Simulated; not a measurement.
# Random start for liquid SrI2 (135 atoms): atom by atom

Geometry: the frame at 471 fs of a trajectory, stage 'melting at 1350 K' (instantaneous temperature 1324 K). Computed with an electronic-structure code: Kohn-Sham DFT, PBE+D3(BJ), PAW (set soft_2, large core), plane waves; cutoff 420 eV, Γ point, fermi-dirac smearing of 0.116 eV; density 4.01 g/cm³.

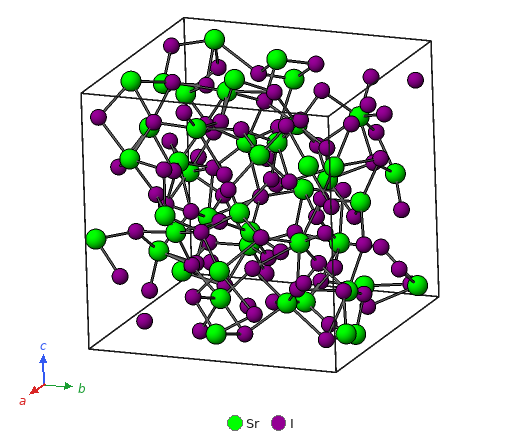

The structure (strontium green, iodine purple). Bonds to atoms that aren't drawn are left out.

Cell vectors (Å):

```
18.535 0.000 0.000
0.000 18.535 0.000
0.000 0.000 18.535
```

Positions in Å, forces in eV/Å:

```csv
atom,x,y,z,fx,fy,fz
Sr1,8.439,2.881,10.834,0.336,-0.202,-0.437
Sr2,18.470,6.009,10.188,0.099,-0.571,0.245
Sr3,10.119,16.503,0.078,-0.316,1.022,-1.770
Sr4,5.007,6.555,11.579,-0.568,-0.054,0.677
Sr5,11.322,1.979,14.113,0.406,0.102,-0.824
Sr6,6.511,11.051,13.720,0.652,-0.344,-1.126
Sr7,15.738,12.088,14.335,0.564,0.175,-0.401
Sr8,18.320,9.509,1.886,0.294,-0.245,-0.254
Sr9,12.689,16.363,12.968,-0.515,-0.466,-0.256
Sr10,7.325,4.491,6.620,-1.199,-0.271,-0.053
Sr11,7.994,6.486,16.144,-0.317,-0.252,-0.663
Sr12,17.645,9.606,6.242,-0.150,0.297,0.003
Sr13,7.287,1.407,16.040,-0.560,0.216,-0.781
Sr14,9.046,16.717,9.360,0.165,1.318,0.089
Sr15,13.525,9.495,9.246,-0.159,0.708,-0.537
Sr16,16.895,0.076,7.490,-0.504,0.003,-0.067
Sr17,11.882,16.771,3.766,-0.301,-0.451,0.485
Sr18,13.038,12.650,2.857,-0.854,-0.523,-0.467
Sr19,17.308,16.405,14.394,0.971,-0.353,0.204
Sr20,14.114,4.919,7.588,0.222,0.214,0.675
Sr21,4.118,1.796,8.744,0.345,-1.627,0.318
Sr22,6.505,13.213,9.928,-0.417,0.013,-0.301
Sr23,1.444,16.161,9.129,-0.098,0.267,-0.159
Sr24,1.362,13.523,0.727,-1.239,0.136,-0.082
Sr25,16.400,2.599,13.378,0.172,-0.735,-0.463
Sr26,2.954,9.858,7.858,1.470,-0.268,0.370
Sr27,4.131,8.658,17.515,-0.829,0.086,0.727
Sr28,2.722,3.417,18.069,-0.662,0.299,-0.156
Sr29,3.984,6.084,3.761,0.030,0.067,0.294
Sr30,6.227,1.934,2.179,0.499,-0.260,0.764
Sr31,0.270,8.253,14.901,-1.082,0.534,-0.825
Sr32,3.071,12.490,4.252,-0.068,-0.592,1.057
Sr33,16.097,18.348,2.054,0.960,0.392,0.064
Sr34,13.020,1.432,17.909,0.271,0.278,0.105
Sr35,3.230,14.333,13.618,0.606,0.126,-0.802
Sr36,2.526,18.034,1.509,1.465,-0.617,0.502
Sr37,10.777,8.258,17.992,0.285,0.746,0.612
Sr38,7.198,11.544,1.108,0.046,0.023,0.417
Sr39,13.971,8.064,3.047,-0.288,-0.329,0.164
Sr40,11.397,2.433,5.221,-0.176,-0.161,0.952
Sr41,13.033,13.747,7.313,-0.308,0.125,-0.358
Sr42,14.035,6.680,15.257,0.833,0.229,-0.079
Sr43,2.959,1.224,13.998,0.433,-0.150,-1.105
Sr44,8.702,8.230,6.329,-0.620,-1.153,0.681
Sr45,11.213,11.515,13.838,-0.187,-0.580,-1.104
I46,11.774,13.567,15.830,0.128,0.594,0.118
I47,15.114,2.790,1.264,-0.096,-0.325,-0.127
I48,13.642,8.504,11.966,0.267,-0.648,1.002
I49,8.045,17.084,16.157,1.359,-0.324,1.111
I50,0.343,2.621,15.258,0.121,0.668,0.176
I51,10.484,14.041,5.109,0.918,0.244,-0.249
I52,2.048,7.735,11.886,0.202,0.047,-0.243
I53,5.824,13.245,3.360,1.078,0.112,-0.483
I54,13.972,1.868,7.348,-0.361,0.180,-0.002
I55,3.527,17.429,7.241,0.595,0.216,-0.127
I56,3.238,11.070,1.410,0.158,-0.849,-0.313
I57,11.845,7.272,7.932,0.019,0.677,0.150
I58,5.337,4.746,1.115,0.601,0.598,-0.983
I59,14.076,3.497,15.435,-0.485,-0.107,0.090
I60,11.307,1.613,2.257,0.196,-0.659,-0.714
I61,10.471,10.551,1.991,0.459,-0.394,-0.833
I62,15.469,11.893,8.257,0.205,-0.122,0.266
I63,11.072,14.632,10.011,0.066,-0.382,0.232
I64,5.921,1.175,11.451,-0.103,-0.866,0.284
I65,1.488,14.573,16.004,-1.316,-0.264,-0.233
I66,18.267,10.738,12.450,-0.706,-0.323,0.871
I67,16.393,7.808,8.550,-0.837,-0.150,0.010
I68,15.339,4.067,10.620,0.344,0.212,-0.491
I69,5.474,7.682,7.880,0.496,0.146,-0.447
I70,14.872,10.203,0.937,0.291,0.228,0.129
I71,0.875,11.954,7.378,-0.236,0.607,-0.085
I72,5.940,4.401,9.811,1.543,0.042,0.320
I73,14.221,16.208,8.598,0.926,0.497,0.241
I74,8.188,13.949,12.777,-0.330,-0.522,-0.023
I75,13.579,0.537,11.772,0.059,0.049,0.555
I76,10.225,10.558,10.808,0.436,0.217,0.033
I77,11.172,17.784,7.008,-0.417,0.312,-0.505
I78,4.640,3.507,15.333,0.143,0.253,0.164
I79,13.623,10.401,5.327,0.013,-0.493,-0.423
I80,18.074,12.328,3.496,0.223,-0.630,-0.291
I81,18.330,16.218,6.189,-0.307,-0.192,0.666
I82,16.640,6.885,17.194,0.223,0.337,-0.223
I83,5.218,17.083,14.650,-1.249,0.113,-0.969
I84,13.030,6.066,0.232,-0.302,0.431,0.046
I85,8.824,4.106,3.724,-0.468,0.058,0.120
I86,12.857,15.445,0.403,1.221,-0.216,1.329
I87,4.316,15.778,10.743,0.096,-0.430,0.259
I88,5.276,17.860,3.501,0.017,0.144,-0.276
I89,8.991,16.741,2.683,-0.836,0.627,1.300
I90,12.043,17.495,15.988,0.044,0.834,-0.349
I91,1.025,1.205,8.840,-0.761,-0.152,-0.293
I92,17.814,18.257,11.764,-0.235,0.144,0.551
I93,2.021,6.455,1.175,-0.348,0.603,0.067
I94,8.798,13.975,0.185,-0.578,-1.403,-0.231
I95,15.952,14.257,16.700,0.101,-0.070,-0.541
I96,2.730,9.006,4.600,-0.700,0.376,-0.009
I97,7.107,15.402,7.628,-0.350,-0.471,-0.252
I98,5.134,12.396,15.896,-0.527,0.367,0.736
I99,6.869,8.847,11.157,0.586,0.517,0.296
I100,10.003,4.359,7.846,0.520,-0.161,0.006
I101,0.340,1.591,1.054,-0.032,0.906,-0.103
I102,12.654,5.423,4.834,0.242,0.070,-0.778
I103,11.006,7.222,14.900,-0.918,-0.141,0.027
I104,2.413,6.517,15.790,0.563,-1.024,0.666
I105,5.457,11.845,6.805,-0.532,-0.243,0.686
I106,13.753,9.923,15.397,-0.136,0.108,0.657
I107,3.794,14.781,0.075,1.699,1.123,0.279
I108,17.051,7.322,4.001,-0.088,0.129,-0.212
I109,7.832,7.496,0.632,0.249,-0.126,-0.428
I110,17.557,5.639,13.224,-0.277,0.443,0.374
I111,4.090,4.297,7.264,-1.093,0.930,-2.588
I112,4.858,1.071,18.018,0.240,-0.696,0.585
I113,7.648,1.495,7.388,-0.387,-0.561,0.240
I114,14.841,14.232,4.538,0.317,-0.220,0.368
I115,6.423,8.530,3.807,-0.068,-0.467,0.201
I116,1.632,10.523,16.612,-0.372,0.021,0.188
I117,3.558,2.893,3.558,-0.532,-0.247,0.303
I118,3.962,11.431,11.491,0.210,0.506,0.152
I119,9.883,3.204,17.062,0.061,-0.090,-0.231
I120,17.353,2.004,5.100,0.101,0.167,-0.385
I121,2.007,18.134,16.245,-0.641,-0.509,0.940
I122,9.330,18.444,12.772,0.221,0.043,-0.306
I123,13.986,13.511,12.015,0.261,-0.160,0.499
I124,2.511,15.374,4.056,-0.271,0.234,-0.670
I125,14.664,17.631,4.669,0.059,0.926,0.026
I126,15.984,0.164,16.049,-0.381,0.034,0.211
I127,0.318,14.335,11.623,0.060,0.323,0.365
I128,1.382,7.142,7.517,-0.245,-0.181,0.044
I129,9.296,10.705,5.287,0.277,1.123,0.204
I130,7.495,4.573,13.429,0.554,0.292,0.384
I131,8.488,10.251,16.573,0.337,0.015,-0.489
I132,5.436,8.181,14.823,0.690,-0.302,-0.480
I133,2.696,3.124,11.320,-0.446,0.949,0.577
I134,11.459,3.766,11.154,-0.067,-0.093,0.944
I135,0.098,16.485,0.774,-1.467,-0.748,0.001
```

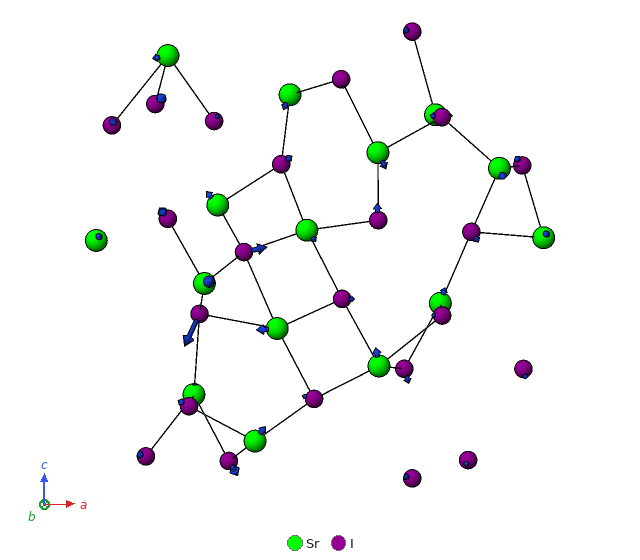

The forces as arrows, the longest 2.96 eV/Å. Drawn is a slice 5 Å thick, seen along the normal of the ac plane. Bonds to atoms that aren't drawn are left out.

Only the Γ point is sampled, in a cell whose shortest periodic width is 19 Å.

The r.m.s. force component is 0.559 eV/Å; the longest force, 2.96 eV/Å, acts on I111. The energy lies 154.0 meV/atom below that of the first step of this run.

Measured cost: 4 min on 1 × NVIDIA GB200 with 32 threads of Arm Neoverse V2, shared host (dynamics of 210 steps, PBE+D3(BJ), SrI2, 135 atoms, k-mesh 1×1×1, cutoff 420 eV).

[Logs are printed without paths, hosts, clocks, repeated set-up lines and the standing remarks that a program may print on its own settings, such as how far it seeks lower states.]

[Hosts, paths, dates, database ids (printed as entryN), source tags and the programs' standing remarks are cut or masked in the printed files.]
